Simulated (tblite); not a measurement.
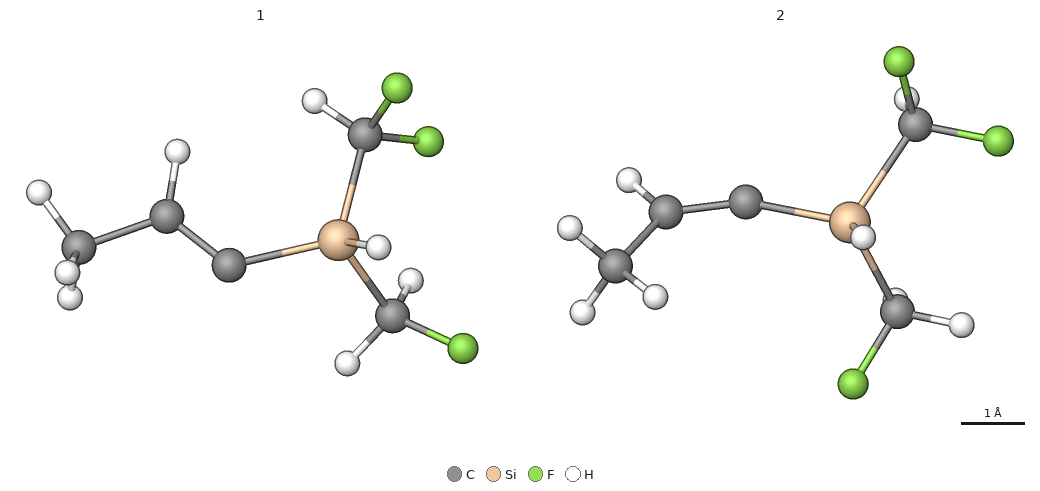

Two geometries of C5H8F3Si (multiplicity 2), drawn at one scale. One is the start of a relaxation, the other its converged end. Style: ball-and-stick. Shown at a tilt.

These are results of tblite, GFN2-xTB geometry optimisation, gas phase, not measurements. 

### Which one is relaxed?

Structure 2 is the relaxed one. An F atom moves most after the best rigid fit: 2.21 Å. By element the largest moves are F 2.21 Å, H 1.54 Å, C 1.29 Å, Si 0.34 Å. Among the contacts that change: C–Si 1.853 → 1.946 Å, C–Si 1.855 → 1.921 Å, C–F 1.395 → 1.363 Å, C–H 1.118 → 1.088 Å. Among the angles between lasting bonds that change: C–C–Si 127.4° → 153.7°, C–Si–C 115.6° → 105.8°, F–C–H 113.2° → 106.1°. Among other motions, groups turn about C–C by about 175°, C–Si by about 150°, C–Si by about 75°. The energy falls by 21.3 kcal/mol in 153 geometry steps.

Run time: the GFN2-xTB geometry optimisation behind this (17 atoms in its input) took 1.2 s of wall time on one thread of Arm Neoverse V1, with a peak memory of 0.18 GiB. The host was shared, so the time is rough.
